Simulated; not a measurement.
# C$_{2}$H$_{7}$N$_{2}$Si (doublet): what the fields show

```csv
atom,x (Å),y (Å),z (Å)
N,-2.3108,0.7624,-0.6587
C,-1.4558,0.7594,0.2965
C,-0.7532,-0.5125,0.6913
N,0.1520,-0.9993,-0.3578
Si,1.6243,0.0313,-0.4931
H,-1.2883,1.6669,0.8672
H,-0.1972,-0.3558,1.6420
H,-1.5180,-1.2927,0.8925
H,-0.3392,-0.9918,-1.2812
H,2.3271,0.0618,0.7984
H,2.5173,-0.5278,-1.5186
H,1.2420,1.3982,-0.8785
```

⟨S²⟩ = 1.03, above the pure value of 0.75; not at a stationary point (largest force 1.8 eV/Å).

All numbers below come from SCF hf, Gaussian basis.

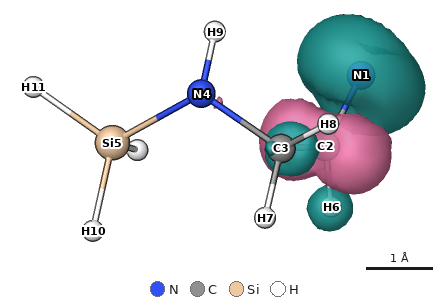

Figure 1. Isosurfaces of the spin density (α minus β) at +0.08 (teal) and −0.08 e/Å³ (pink), seen from one side.

> Where is the unpaired spin?

The unpaired spin (1 electron) lies mostly on N1 (about 1.3), in electrons by Hirshfeld's partition, with opposite, polarisation-induced spin on C2.

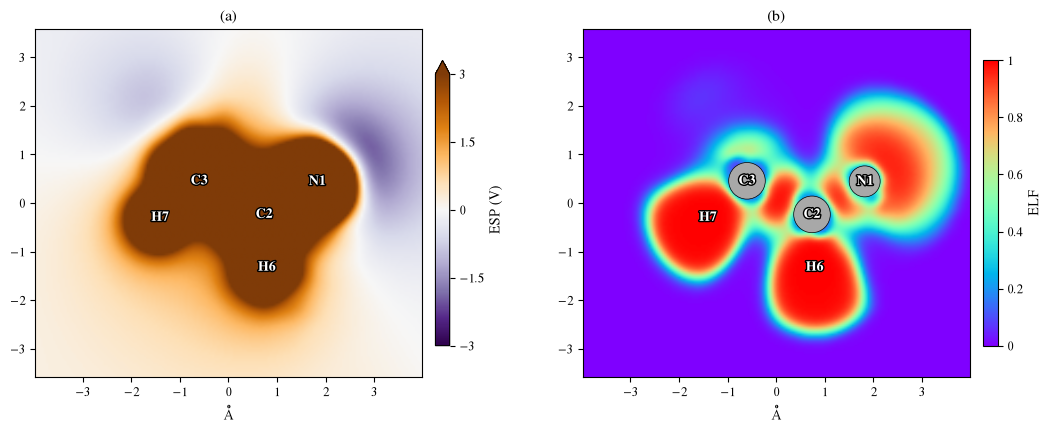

Figure 2. (a) molecular electrostatic potential; (b) electron localisation function on the plane of atoms C3, C2 and H6. Grey discs cover the atomic cores in the ELF map.

> What does the map show?

The section cuts through N, C and H sites.
C–N (1.28 Å): the ELF peaks at about 0.90 between the atoms (a covalent bond).
C–C (1.51 Å): the ELF peaks at about 1 between the atoms, as expected for a covalent bond.
C–H (1.09 Å): the ELF climbs to about 1 towards the hydrogen, as it does in any bond to H: an ordinary covalent bond to hydrogen.
The ELF also peaks beside N1, away from the bonds: non-bonding electrons, paired or unpaired.
In this plane, outside the dense part of the molecule, the potential is most negative (−1.9 V) near N1.

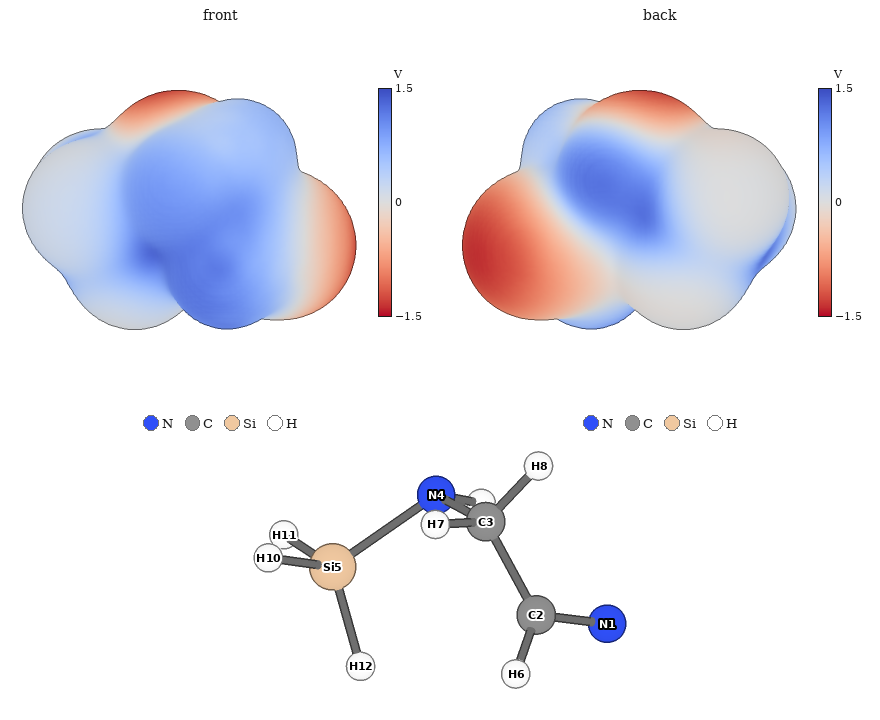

Figure 3. The molecular electrostatic potential painted on the density surface at 0.001 e/bohr³, seen from the front and from behind; red is negative and blue positive. The bare structure is drawn below in the same view.

> Describe the electrostatic potential map.

The most negative region (about −1.3 V) lies over N1, the most positive (about +1.2 V) over the C, H and Si atoms. N1 is a likely acceptor of a hydrogen bond.

Cost: the run behind this (12 atoms in its input) needed 17 s of wall time on one thread of Intel Xeon Platinum 8488C (Sapphire Rapids). The host was shared, so the time is rough. The program was a development build.
